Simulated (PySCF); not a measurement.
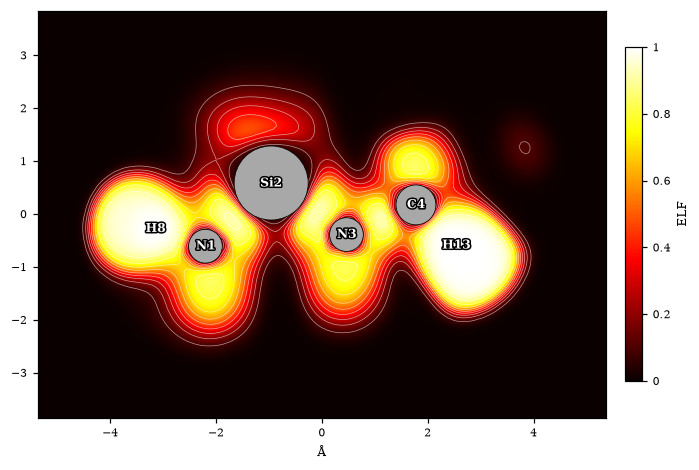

Figure 1: C₂H₈F₂N₂Si (SMILES N[SiH2]NCC(F)F). ELF on the plane of atoms Si2, N1 and H8. Grey discs cover the atomic cores.

Geometry: GFN2-xTB, NEB image 0 of 0 to 8.

All numbers below come from PBE0/pcSseg-1, SCF density, gas phase, non-relativistic in PySCF.

| atom | x (Å) | y (Å) | z (Å) |
| --- | --- | --- | --- |
| N | 2.7004 | 0.5802 | -0.0769 |
| Si | 1.3219 | -0.3997 | -0.4084 |
| N | 0.1422 | 0.2845 | 0.6556 |
| C | -1.1780 | -0.2483 | 0.7742 |
| C | -2.1012 | 0.1527 | -0.3802 |
| F | -1.7860 | -0.5178 | -1.5144 |
| F | -3.3891 | -0.1688 | -0.0997 |
| H | 3.5202 | 0.4201 | -0.6373 |
| H | 2.9719 | 0.7027 | 0.8856 |
| H | 1.3682 | -1.8138 | -0.0159 |
| H | 1.1003 | -0.2534 | -1.8472 |
| H | 0.1613 | 1.2879 | 0.7611 |
| H | -1.6556 | 0.0909 | 1.7011 |
| H | -1.1176 | -1.3384 | 0.7890 |
| H | -2.0634 | 1.2291 | -0.6088 |

Read the bonding off the picture.

The plane passes through N, Si, C and H nuclei.
C–N (1.43 Å): the ELF peaks at about 0.95 between the atoms (localised, covalent bonding).
Si–N (1.72 Å): the ELF peaks at about 0.90 between the atoms, as expected for a polar covalent bond.
N–H (1.01 Å): the ELF climbs to about 1 towards the hydrogen, as it does in any bond to H (a covalent bond by its length).
C–H (1.10 Å): the ELF climbs to about 1 towards the hydrogen (an ordinary covalent bond to hydrogen).

The PBE0/pcSseg-1 NMR shielding run behind this (15 atoms in its input) took 21 s on one thread of Arm Neoverse V2, with a peak memory of 0.75 GiB. The host was shared, so the time is rough.
